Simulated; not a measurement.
## Run report: SnNH7, geometry relaxation

The run: geometry relaxation of SnNH7. Method and program: RKS LDA/def2-SVP.

The input holds or restrains some coordinates. It belongs to a series of runs on one base structure; here: pulled along the bonds that form and break, towards end B. Figures and captions count atoms from 1; the log counts them from 0 in places.

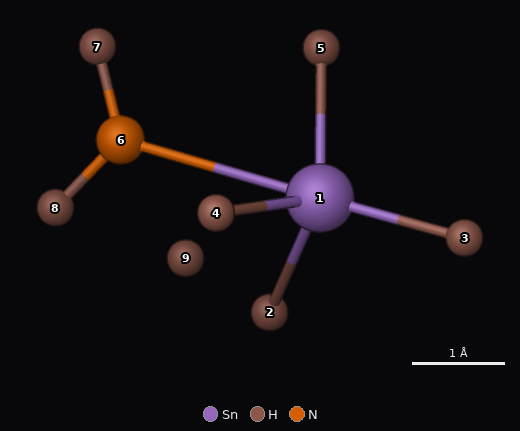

**Figure 1.** The starting structure (ball-and-stick view, seen at a tilt; atoms are numbered from 1 in the order of the input). Sticks mark near contacts.

## Input
```yaml
crystal:
  periodic: [false, false, false]
  atoms:
    - { symbol: Sn, position_ang: [0.0, 0.0, 0.0] }
    - { symbol: H, position_ang: [0.0, 0.0, 2.09] }
    - { symbol: H, position_ang: [1.6408, 0.0, -0.5794] }
    - { symbol: H, position_ang: [-0.8195, 1.4198, -0.5794] }
    - { symbol: H, position_ang: [-0.8195, -1.4198, -0.5794] }
    - { symbol: "N", position_ang: [-2.2776, 0.0, 0.7568] }
    - { symbol: H, position_ang: [-2.9976, -0.6071, 0.2705] }
    - { symbol: H, position_ang: [-2.5634, 0.6071, 1.5773] }
    - { symbol: H, position_ang: [-1.0919, 0.0, 1.9721] }
basis:
  gaussian: { orbitals: def2-SVP }
hamiltonian:
  xc: lda
relax:
  f_tol: 0.15
  max_steps: 25
  restrain:
    - { distance: [0, 5], at: 2.1, k: 30.0 }
    - { distance: [8, 1], at: 0.66, k: 30.0 }
    - { distance: [0, 1], at: 2.94, k: 30.0 }
    - { distance: [8, 5], at: 2.26, k: 30.0 }
```

Run on 1 thread of Arm Neoverse V2, 24 GiB of memory available, shared host.

Launch command:
```bash
dft run input.yaml --threads 1 --pin off --max-ram 2048MiB --backend cpu --events-out ev --progress --plain --runs-dir out
```

## Output
```
The last accepted step is kept in [file] (removed where the run ends without a failure and the disk answers)
Engine: dft, aarch64-unknown-linux-gnu
Functional definition: SPW92
  exchange = slater_x
  correlation = pw_c
869 factors; their error is unknown
mean field evaluation 1: about -7394.7751 eV, gradient 6.9e1 eV
mean field evaluation 2: about -7298.4912 eV, gradient 1.5e2 eV
mean field evaluation 4: about -7403.0402 eV, gradient 2.5e1 eV
mean field evaluation 8: about -7405.6565 eV, gradient 8.8e-2 eV
mean field evaluation 16: about -7405.6347 eV, gradient 1.6e-4 eV
mean field -7405.63470151 eV, -272.1520555611 hartree, gradient 1.0e-5 eV, S^2 0.000000; 0 other end points of the search recorded, 0 dependent functions left out
the calculation of the forces begins
reference -7405.63473892 eV, -272.1520569357 hartree; 18, 18 occupied and 57, 57 virtual orbitals, 869 factors
relax step   1: F+E_penalty+E_count = -7405.63470151 eV  Δ(F+E_penalty+E_count) = +0.000e0 eV  max|allowed force component| = 2.368e0 eV/Å  E_restraint = 19.80826823 eV  max|allowed force component, restraints' pulls added| = 2.490e1 eV/Å  Δτ_max = 0.0000 Å  (28 SCF iters, accepted)
  distance Sn 0 - N 5 = 2.4000 Å
  distance H 8 - H 1 = 1.0982 Å
  distance Sn 0 - H 1 = 2.0900 Å
  distance H 8 - N 5 = 1.6979 Å
these checks for a lower state are left out or cut short: starts, cluster_reference, orbital_swaps, neighbouring_geometries, increment
869 factors; their error is unknown
mean field -7405.81127023 eV, -272.1585443419 hartree, gradient 2.5e-5 eV, S^2 0.000000; 0 other end points of the search recorded, 0 dependent functions left out
[... from here on the field's lines of each further geometry are left out, up to the last ...]
relax step   2: F+E_penalty+E_count = -7405.81127023 eV  Δ(F+E_penalty+E_count) = -1.766e-1 eV  max|allowed force component| = 2.012e0 eV/Å  E_restraint = 7.21069441 eV  max|allowed force component, restraints' pulls added| = 1.432e1 eV/Å  Δτ_max = 0.1959 Å  (44 SCF iters, accepted)
relax step   3: F+E_penalty+E_count = -7406.25529810 eV  Δ(F+E_penalty+E_count) = -4.440e-1 eV  max|allowed force component| = 2.477e0 eV/Å  E_restraint = 1.08030136 eV  max|allowed force component, restraints' pulls added| = 6.725e0 eV/Å  Δτ_max = 0.1945 Å  (36 SCF iters, accepted)
relax step   4: F+E_penalty+E_count = -7407.20078303 eV  Δ(F+E_penalty+E_count) = -9.455e-1 eV  max|allowed force component| = 2.595e0 eV/Å  E_restraint = 0.05302476 eV  max|allowed force component, restraints' pulls added| = 1.232e0 eV/Å  Δτ_max = 0.1920 Å  (32 SCF iters, accepted)
relax step   5: F+E_penalty+E_count = -7407.81304385 eV  Δ(F+E_penalty+E_count) = -6.123e-1 eV  max|allowed force component| = 2.131e0 eV/Å  E_restraint = 0.07296359 eV  max|allowed force component, restraints' pulls added| = 7.535e-1 eV/Å  Δτ_max = 0.1948 Å  (27 SCF iters, accepted)
relax step   6: F+E_penalty+E_count = -7408.18949712 eV  Δ(F+E_penalty+E_count) = -3.765e-1 eV  max|allowed force component| = 1.908e0 eV/Å  E_restraint = 0.09090096 eV  max|allowed force component, restraints' pulls added| = 5.969e-1 eV/Å  Δτ_max = 0.1901 Å  (27 SCF iters, accepted)
relax step   7: F+E_penalty+E_count = -7408.46080904 eV  Δ(F+E_penalty+E_count) = -2.713e-1 eV  max|allowed force component| = 1.884e0 eV/Å  E_restraint = 0.09392106 eV  max|allowed force component, restraints' pulls added| = 4.851e-1 eV/Å  Δτ_max = 0.1939 Å  (25 SCF iters, accepted)
relax step   8: F+E_penalty+E_count = -7408.64893044 eV  Δ(F+E_penalty+E_count) = -1.881e-1 eV  max|allowed force component| = 1.900e0 eV/Å  E_restraint = 0.09693418 eV  max|allowed force component, restraints' pulls added| = 4.690e-1 eV/Å  Δτ_max = 0.1997 Å  (25 SCF iters, accepted)
relax step   9: F+E_penalty+E_count = -7408.73984596 eV  Δ(F+E_penalty+E_count) = -9.092e-2 eV  max|allowed force component| = 2.051e0 eV/Å  E_restraint = 0.08744982 eV  max|allowed force component, restraints' pulls added| = 9.555e-2 eV/Å  Δτ_max = 0.1994 Å  (26 SCF iters, accepted)
relax step  10: F+E_penalty+E_count = -7408.75772979 eV  Δ(F+E_penalty+E_count) = -1.788e-2 eV  max|allowed force component| = 2.051e0 eV/Å  E_restraint = 0.08975619 eV  max|allowed force component, restraints' pulls added| = 8.509e-1 eV/Å  Δτ_max = 0.1928 Å  (26 SCF iters, accepted)
the calculation of the forces begins
reference -7408.77433621 eV, -272.2674350081 hartree; 18, 18 occupied and 57, 57 virtual orbitals, 869 factors
relax step  11: F+E_penalty+E_count = -7408.77429879 eV  Δ(F+E_penalty+E_count) = -1.657e-2 eV  max|allowed force component| = 2.100e0 eV/Å  E_restraint = 0.08457601 eV  max|allowed force component, restraints' pulls added| = 1.424e-1 eV/Å  Δτ_max = 0.2000 Å  (25 SCF iters, accepted)
  distance Sn 0 - N 5 = 2.0774 Å
  distance H 8 - H 1 = 0.7307 Å
  distance Sn 0 - H 1 = 2.9500 Å
  distance H 8 - N 5 = 2.2656 Å
869 factors; their error is unknown
mean field evaluation 96: about -7408.7962 eV, gradient 1.3e-1 eV
```

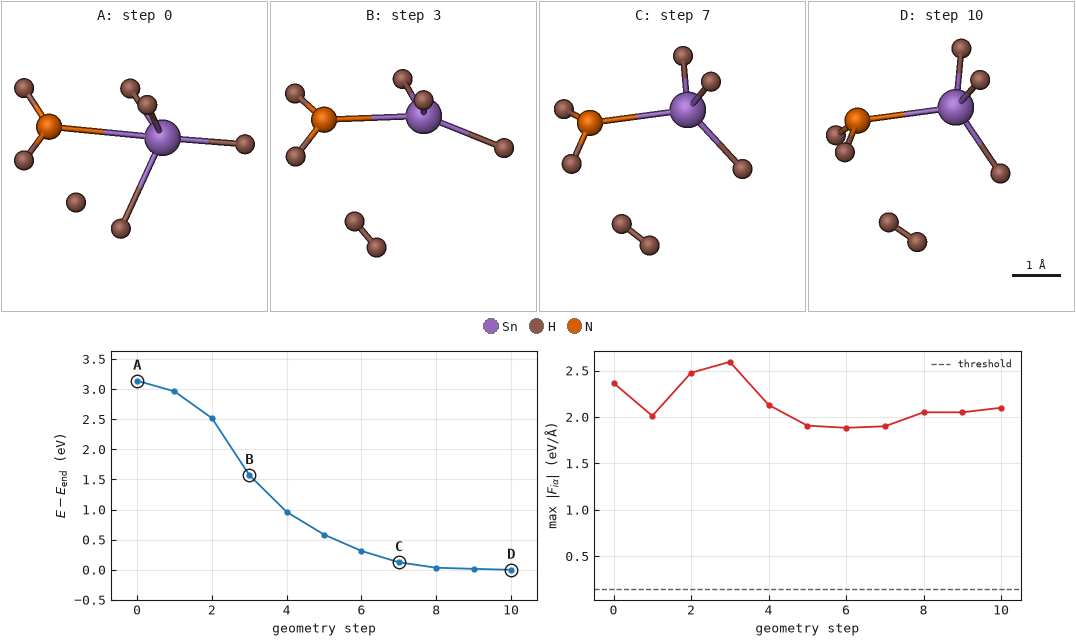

**Figure 2.** Frames of the restrained relaxation (ball-and-stick view, seen on its broad side) above the curves, on which the letters mark them (the first geometry is step 0 here and step 1 in the log).

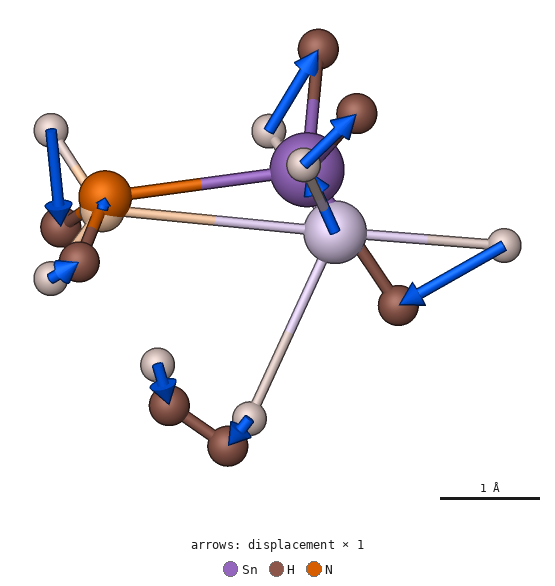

**Figure 3.** Start (faint) and end (solid) with the displacements as blue arrows, at true length (ball-and-stick view, seen on its broad side). The two geometries are laid on each other by the best rigid fit. The atom that moves furthest after the best rigid fit is H3 (1.24 Å). Largest moves by element: H 1.24 Å, Sn 0.72 Å, N 0.13 Å. Among the contacts that change: Sn1–H2 2.090 → 2.950 Å, H2–H9 1.098 → 0.731 Å, Sn1–N6 2.400 → 2.077 Å, N6–H7 1.060 → 1.032 Å. New bonds form: H2–H9 (1.10 → 0.73 Å). Among the angles that change: H3–Sn1–N6 178.9° → 116.5°, H4–Sn1–N6 70.0° → 105.3°, H5–Sn1–N6 70.0° → 102.6°. The energy falls by 3.140 eV in 10 geometry steps. Largest force component: 2.4 eV/Å at the start, 2.1 eV/Å at the end. (Atoms are counted from 1 in the order of the input.)

```
mean field -7408.77429879 eV, -272.2674336331 hartree, gradient 1.5e-5 eV, S^2 0.000000; 1 other end points of the search recorded, 0 dependent functions left out
the calculation of the forces begins
reference -7408.77433621 eV, -272.2674350081 hartree; 18, 18 occupied and 57, 57 virtual orbitals, 869 factors
Total energy: -7408.77433621 eV, -272.2674350081 hartree
Atom 0 at    -0.541716     0.062195    -0.467812 Å, force    -0.580664    -0.072009     0.016280 eV/Å
Atom 1 at    -0.069902    -0.092278     2.440112 Å, force     2.100120     0.022137     0.678760 eV/Å
Atom 2 at     0.924849    -0.110990     0.423859 Å, force    -0.008294     0.004860     0.005364 eV/Å
Atom 3 at    -0.563304     1.570395    -1.286678 Å, force    -0.028493    -0.000950     0.029536 eV/Å
Atom 4 at    -0.740797    -1.248541    -1.557102 Å, force     0.032521     0.000610    -0.017961 eV/Å
Atom 5 at    -2.305012     0.010623     0.629367 Å, force     0.387848     0.018145    -0.339900 eV/Å
Atom 6 at    -2.447528    -0.871419     1.145430 Å, force     0.042846     0.117932    -0.074995 eV/Å
Atom 7 at    -2.397037     0.792061     1.293462 Å, force    -0.001820    -0.053294    -0.022564 eV/Å
Atom 8 at    -0.788253    -0.112045     2.307863 Å, force    -1.944064    -0.037430    -0.274521 eV/Å
Dipole moment:     0.082548    -0.010981     0.170152 e Å
```

## Trajectory as extended XYZ (Å, eV, eV/Å), 11 frames, from step=1 to step=11
```
9
Properties=species:S:1:pos:R:3:forces:R:3 step=1 energy=-7405.63470
Sn    0.0000    0.0000    0.0000   -1.9535   0.3990  -0.5092
H     0.0000    0.0000    2.0900   -0.7761   0.1279  -0.7145
H     1.6408    0.0000   -0.5794    0.3705   0.0472   0.5877
H    -0.8195    1.4198   -0.5794    0.9011   0.1448  -0.3374
H    -0.8195   -1.4198   -0.5794    0.6544  -0.1681  -0.0497
N    -2.2776    0.0000    0.7568    1.1702   0.5588   2.3677
H    -2.9976   -0.6071    0.2705    0.4976   0.3936   1.3565
H    -2.5634    0.6071    1.5773   -0.9162  -0.1403  -1.4730
H    -1.0919    0.0000    1.9721    0.0519  -1.3629  -1.2280
9
Properties=species:S:1:pos:R:3:forces:R:3 step=2 energy=-7405.81127
Sn   -0.0956    0.0047   -0.1644   -1.9164   0.1678   0.0148
H    -0.0815    0.0016    2.2681   -0.4045   0.1661  -0.0498
H     1.6419    0.0006   -0.5721   -0.2398  -0.0344   1.0671
H    -0.8127    1.4290   -0.5883    0.3754   1.0861  -0.9016
H    -0.8157   -1.4286   -0.5843    0.2191  -0.9839  -0.7696
N    -2.2690    0.0205    0.6874    0.7371   0.6937   2.0122
H    -2.9963   -0.6099    0.2799    0.4786   0.2673   0.6342
H    -2.5678    0.5995    1.5484    0.0561  -0.7516  -1.7238
H    -0.9320   -0.0174    2.0537    0.6944  -0.6112  -0.2835
9
Properties=species:S:1:pos:R:3:forces:R:3 step=3 energy=-7406.25530
Sn   -0.2292    0.0079   -0.3056   -0.5853   0.0008   0.5371
H    -0.1084   -0.0001    2.4253    2.4766   0.1842   1.1720
H     1.6175   -0.0020   -0.5293   -0.8267  -0.1350   0.8574
H    -0.8132    1.4756   -0.6249    0.1624   1.6899  -1.0208
H    -0.8181   -1.4710   -0.6201   -0.1165  -1.4339  -1.1571
N    -2.2500    0.0428    0.6057    0.0890   1.2860   1.5979
H    -2.9842   -0.6081    0.2786    0.4436  -0.3301   0.5041
H    -2.5476    0.5742    1.5064    0.4007  -1.0018  -1.7685
H    -0.7956   -0.0192    2.1924   -2.0439  -0.2602  -0.7221
9
Properties=species:S:1:pos:R:3:forces:R:3 step=4 energy=-7407.20078
Sn   -0.3452    0.0174   -0.3524   -0.5450   0.1537   0.1239
H    -0.0913    0.0093    2.5626    2.5947   0.1912   1.4207
H     1.4903   -0.0328   -0.4180   -0.7698  -0.0916   0.7517
H    -0.7521    1.6129   -0.7444    0.4449   0.4120  -0.8116
H    -0.8124   -1.5625   -0.7794    0.0612  -0.1718  -0.8248
N    -2.2424    0.1083    0.5641   -0.8450  -0.0784   1.1850
H    -2.8994   -0.6882    0.3612    0.9047   0.3086   0.4854
H    -2.5393    0.5638    1.4808    0.4928  -0.4739  -1.2275
H    -0.7370   -0.0282    2.2540   -2.3384  -0.2498  -1.1028
9
Properties=species:S:1:pos:R:3:forces:R:3 step=5 energy=-7407.81304
Sn   -0.4077    0.0415   -0.3593   -0.6842   0.1104  -0.0689
H    -0.0688    0.0168    2.5730    2.1312   0.2385   1.1838
H     1.3800   -0.0488   -0.2583   -0.5421  -0.0455   0.7096
H    -0.6611    1.6559   -0.9047    0.2368  -0.0866  -0.5370
H    -0.7976   -1.5442   -0.9321    0.0243   0.2469  -0.5584
N    -2.2587    0.1024    0.6056   -0.3654  -0.4789   0.3957
H    -2.8513   -0.7519    0.4606    0.7535   0.5153   0.3631
H    -2.5435    0.5829    1.4874    0.3667  -0.2163  -0.6040
H    -0.7201   -0.0546    2.2564   -1.9206  -0.2838  -0.8839
9
Properties=species:S:1:pos:R:3:forces:R:3 step=6 energy=-7408.18950
Sn   -0.4466    0.0552   -0.3696   -0.6739   0.1078  -0.1670
H    -0.0445    0.0238    2.5540    1.9075   0.2532   0.9837
H     1.2971   -0.0578   -0.0875   -0.4671  -0.0202   0.5832
H    -0.6220    1.6487   -1.0334    0.1439  -0.2725  -0.3314
H    -0.8026   -1.4988   -1.0633    0.0329   0.3625  -0.3700
N    -2.2662    0.0949    0.6337    0.0543  -0.6120  -0.1653
H    -2.8130   -0.7879    0.5304    0.5232   0.4912   0.3018
H    -2.5183    0.5915    1.4992    0.2014  -0.0201  -0.1551
H    -0.7126   -0.0697    2.2650   -1.7222  -0.2898  -0.6799
9
Properties=species:S:1:pos:R:3:forces:R:3 step=7 energy=-7408.46081
Sn   -0.4771    0.0664   -0.3902   -0.6225   0.0507  -0.0443
H    -0.0218    0.0259    2.5228    1.8839   0.2660   0.8594
H     1.2115   -0.0640    0.0864   -0.4527   0.0047   0.3825
H    -0.5954    1.6177   -1.1461    0.0820  -0.2217  -0.2010
H    -0.8045   -1.4357   -1.1878    0.0337   0.2863  -0.2529
N    -2.2712    0.0828    0.6545    0.4195  -0.4886  -0.5539
H    -2.7802   -0.8169    0.6023    0.2865   0.3128   0.2488
H    -2.4828    0.6030    1.5074    0.0914   0.0864   0.1028
H    -0.7072   -0.0791    2.2792   -1.7219  -0.2966  -0.5413
9
Properties=species:S:1:pos:R:3:forces:R:3 step=8 energy=-7408.64893
Sn   -0.5003    0.0691   -0.4259   -0.6576  -0.0133  -0.0255
H    -0.0425    0.0573    2.4879    1.9003   0.2820   0.6972
H     1.0956   -0.0783    0.2484   -0.2603  -0.0084   0.1996
H    -0.5592    1.5854   -1.2503    0.0462  -0.1722  -0.0708
H    -0.8221   -1.3677   -1.3296    0.0820   0.2013  -0.1539
N    -2.2702    0.0755    0.6524    0.4177  -0.0323  -0.3570
H    -2.7372   -0.8425    0.6653    0.1545   0.1223   0.1861
H    -2.3431    0.5524    1.5602    0.0060  -0.0606  -0.1363
H    -0.7497   -0.0511    2.3201   -1.6888  -0.3188  -0.3394
9
Properties=species:S:1:pos:R:3:forces:R:3 step=9 energy=-7408.73985
Sn   -0.5266    0.0616   -0.4457   -0.6617   0.0344   0.0952
H    -0.0140    0.0267    2.4589    2.0511   0.2852   0.7359
H     0.9716   -0.0773    0.4045   -0.0865  -0.0288   0.0155
H    -0.5330    1.5481   -1.3103   -0.0133  -0.0328   0.0087
H    -0.7835   -1.2959   -1.4683    0.0321   0.0426  -0.0207
N    -2.2797    0.0543    0.6636    0.4504  -0.0304  -0.5396
H    -2.6722   -0.8803    0.8312    0.0846   0.0640   0.0955
H    -2.3726    0.6477    1.4956    0.0717  -0.0278  -0.0577
H    -0.7187   -0.0848    2.2990   -1.9283  -0.3063  -0.3329
9
Properties=species:S:1:pos:R:3:forces:R:3 step=10 energy=-7408.75773
Sn   -0.5382    0.0667   -0.4677   -0.5936  -0.0230   0.1022
H    -0.0493   -0.0260    2.4407    2.0509   0.1588   0.6430
H     0.9233   -0.0921    0.4367   -0.0112  -0.0077  -0.0236
H    -0.5411    1.5524   -1.3257   -0.0183   0.0143   0.0232
H    -0.7638   -1.2657   -1.5261    0.0259   0.0025  -0.0055
N    -2.2885    0.0480    0.6461    0.1575  -0.6045  -0.1579
H    -2.5552   -0.9104    0.9814    0.2526   0.8509  -0.1787
H    -2.3483    0.7247    1.4237    0.0277  -0.2100  -0.1617
H    -0.7677   -0.0976    2.3192   -1.8913  -0.1816  -0.2409
9
Properties=species:S:1:pos:R:3:forces:R:3 step=11 energy=-7408.77430
Sn   -0.5417    0.0622   -0.4678   -0.5807  -0.0720   0.0163
H    -0.0699   -0.0923    2.4401    2.1001   0.0221   0.6788
H     0.9248   -0.1110    0.4239   -0.0083   0.0049   0.0054
H    -0.5633    1.5704   -1.2867   -0.0285  -0.0009   0.0295
H    -0.7408   -1.2485   -1.5571    0.0325   0.0006  -0.0180
N    -2.3050    0.0106    0.6294    0.3878   0.0181  -0.3399
H    -2.4475   -0.8714    1.1454    0.0428   0.1179  -0.0750
H    -2.3970    0.7921    1.2935   -0.0018  -0.0533  -0.0226
H    -0.7883   -0.1120    2.3079   -1.9441  -0.0374  -0.2745
```

## Summary

- outcome: converged under the restraints of the input
- total energy: −7408.7743 eV
- mean-field energy: −7408.7743 eV
- largest force (length of the vector) at the end, held atoms and coordinates included: 2.207 eV/Å
- wall time: 15 s
- peak memory: 0.13 GiB
